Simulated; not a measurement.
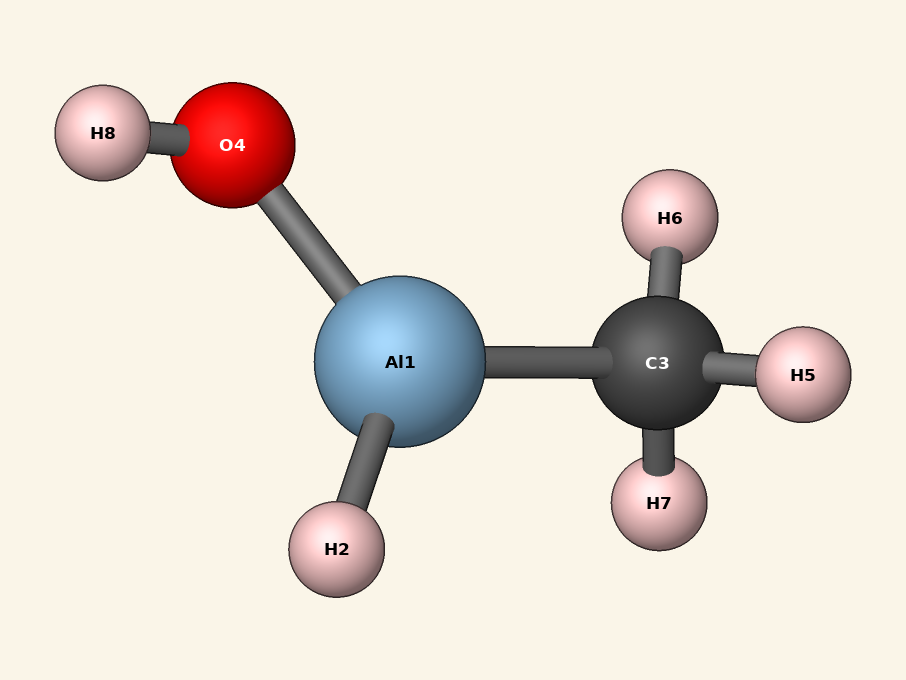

The questions are on Mulliken charges. The computed structure is the end point of a PBE0-D4/def2-TZVP optimisation. Level of theory: RKS PBE0-D4/def2-TZVP.

Question: Which atom carries the highest charge (most positive or least negative)?

Answer: Al1 (0.54 e).

Question: And the lowest?

Answer: C3 (−0.62 e).

Give the Mulliken charges atom by atom.

```tsv
atom	value (e)
Al1	0.54
H2	−0.12
C3	−0.62
O4	−0.55
H5	0.14
H6	0.15
H7	0.14
H8	0.31
```

Mulliken values depend strongly on the basis set and can even reverse the polarity of a bond.

Time and hardware: the PBE0-D4/def2-TZVP vibrational analysis behind this (8 atoms in its input) needed 14 s on 4 threads of AMD EPYC 9R45. The host was shared, and the program was a development build.
